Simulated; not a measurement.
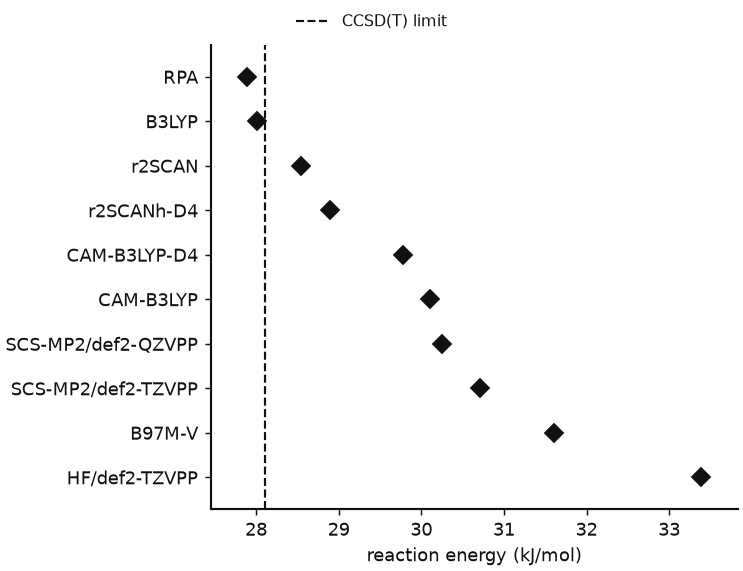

Electronic reaction energy of GeHCl₃ ([Cl][GeH]([Cl])[Cl]) + C₂H₆S (CCS) → GeH₂SCl₂ ([SH][GeH]([Cl])[Cl]) + C₂H₅Cl (CCCl) (SMILES in brackets) at several levels (functionals in def2-TZVPP unless a basis is named), isolated molecules at PBE0-D4 triple-zeta geometries, minima by their frequencies, no zero-point or thermal terms. The line is frozen-core CCSD(T) at the basis limit (MP2 extrapolated from triple and quadruple zeta, plus CCSD(T) less MP2 in a smaller set). RPA holds a correlation term that converges slowly with the basis, so part of the distance to the limit is basis error. No dispersion term is added to B3LYP, r2SCAN and CAM-B3LYP. The distance of SCS-MP2/def2-QZVPP and SCS-MP2/def2-TZVPP to the limit includes basis error.

**Which level comes closest to the line (CCSD(T) limit), and which misses most?**

Closest B3LYP (28.0 kJ/mol), against 28.1 kJ/mol; farthest HF/def2-TZVPP (33.4 kJ/mol).

**Give the values.**

```
             level  kJ/mol  less CCSD(T) limit
               RPA    27.9                −0.2
             B3LYP    28.0                −0.1
            r2SCAN    28.5                 0.4
        r2SCANh-D4    28.9                 0.8
      CAM-B3LYP-D4    29.8                 1.7
         CAM-B3LYP    30.1                 2.0
SCS-MP2/def2-QZVPP    30.3                 2.1
SCS-MP2/def2-TZVPP    30.7                 2.6
            B97M-V    31.6                 3.5
     HF/def2-TZVPP    33.4                 5.3
     CCSD(T) limit    28.1                 0.0
```

Caveats: no scalar relativity up to krypton; outer-core shells are correlated without core-valence functions, which makes the correlated values less sure.
